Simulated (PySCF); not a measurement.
**C5H7FOSi: density, localisation and related maps**

```yaml
atoms:
  - { symbol: F, position_ang: [-3.4205, 0.5361, 1.0260] }
  - { symbol: C, position_ang: [-2.1882, 0.3560, 0.5386] }
  - { symbol: C, position_ang: [-1.1359, 1.1577, 0.7199] }
  - { symbol: C, position_ang: [0.0159, 0.5843, -0.0628] }
  - { symbol: O, position_ang: [1.1897, 0.4890, 0.6694] }
  - { symbol: Si, position_ang: [2.5528, -0.3455, 0.3964] }
  - { symbol: C, position_ang: [-0.5573, -0.6976, -0.6119] }
  - { symbol: C, position_ang: [-1.8490, -0.7910, -0.2867] }
  - { symbol: H, position_ang: [-1.0710, 2.0604, 1.2929] }
  - { symbol: H, position_ang: [0.1968, 1.2494, -0.9290] }
  - { symbol: H, position_ang: [2.3253, -1.7907, 0.4728] }
  - { symbol: H, position_ang: [3.1027, -0.0435, -0.9302] }
  - { symbol: H, position_ang: [3.3515, 0.1815, 1.4888] }
  - { symbol: H, position_ang: [0.0327, -1.3776, -1.1958] }
  - { symbol: H, position_ang: [-2.5498, -1.5605, -0.5527] }
```

Geometry: GFN2-xTB.

These are results of PBE0/def2-SVPD, SCF density, gas phase (PySCF), not measurements.

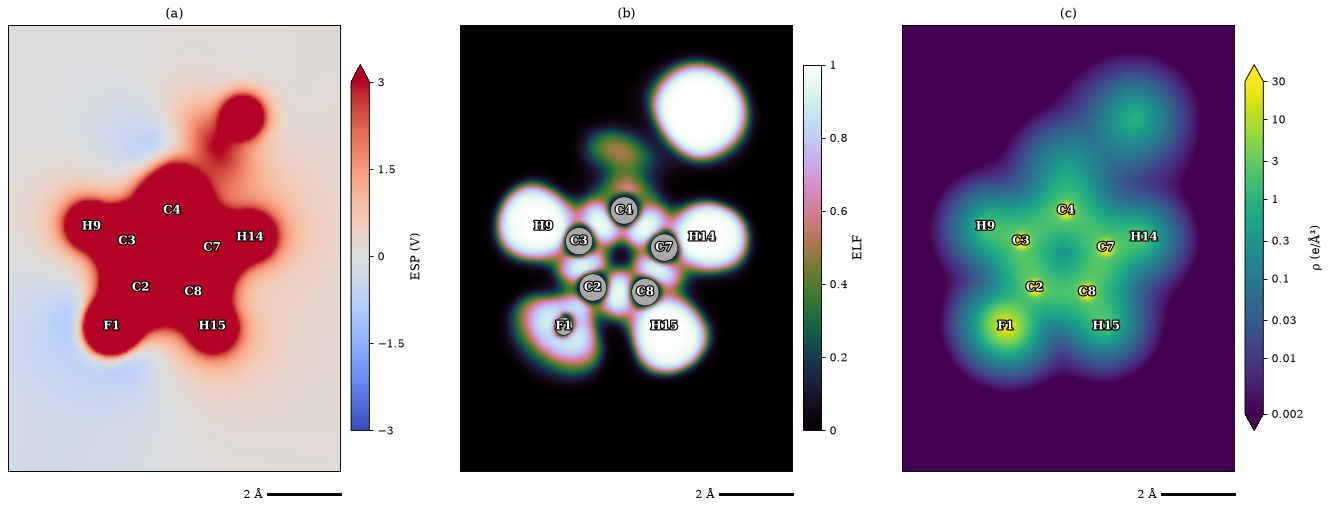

Figure 1. (a) electrostatic potential; (b) ELF; (c) electron density on the plane of atoms C8, C7 and H14. Grey discs cover the atomic cores in the ELF map.

Interpret the plot.

Answer. The plane passes through F, C and H nuclei.
C–C (1.34 Å): the density is about 2.3 e/Å³ at the midpoint; the ELF peaks at about 0.90 between the atoms; a short, multiple covalent bond.
C–F (1.34 Å): the density is about 2.3 e/Å³ at the midpoint; the ELF peaks at about 0.85 between the atoms, as expected for a polar covalent bond.
C–H (1.07 Å): ρ at the midpoint is about 2 e/Å³; the ELF climbs to about 1 towards the hydrogen, as it does in any bond to H (an ordinary covalent bond to hydrogen).
C–C (1.45 Å): the density is about 1.9 e/Å³ at the midpoint; the ELF peaks at about 0.95 between the atoms: a covalent bond.
C–C (1.51 Å): ρ is about 1.7 e/Å³ halfway; the ELF peaks at about 0.95 between the atoms, as expected for localised, covalent bonding.
The ELF also peaks beside F1, away from the bonds: lone-pair regions.
In this plane, outside the dense part of the molecule, the potential is most negative (−0.8 V) near F1.

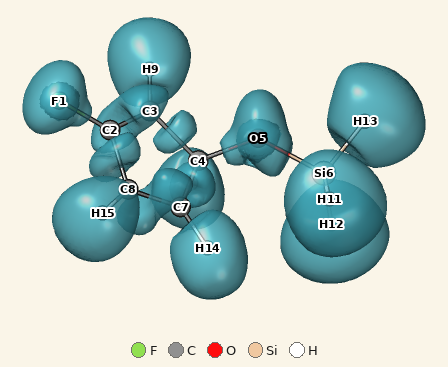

Figure 2. Isosurface of the electron localisation function at 0.75 (cyan), seen at a tilt. Core shells and regions of very low density are left out.

What do the ELF domains correspond to?

Answer. The ELF exceeds this value in five regions between bonded C–C atoms (shared pairs), seven regions around hydrogen nuclei, one region on F in which the atom's valence shell and bonds are merged and one region on O in which the atom's valence shell and bonds are merged.

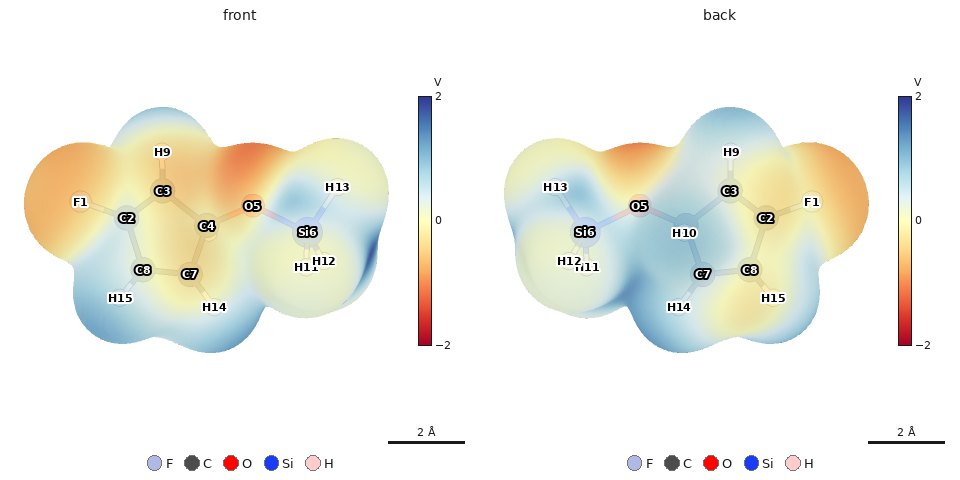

Figure 3. The electrostatic potential painted on the density surface at 0.002 e/bohr³, seen from the front and from behind; the colour scale runs from red (negative) to blue (positive).

Which sites attract a positive test charge, and which a negative one?

Answer. A positive charge is drawn to the negative regions and a negative charge to the positive ones. The most negative region (about −1.1 V) lies over O5, the most positive (about +1.5 V) over Si6. O5 is a likely acceptor of a hydrogen bond.

What dipole moment does the calculation give?

Answer. Its dipole moment is 1.88 D.

The TDDFT PBE0/def2-SVPD run behind this (15 atoms in its input) took 2.2 min of wall time on one thread of Intel Xeon at 2.5 GHz, with a peak memory of 0.9 GiB. The host was shared with other jobs, which can slow a run.
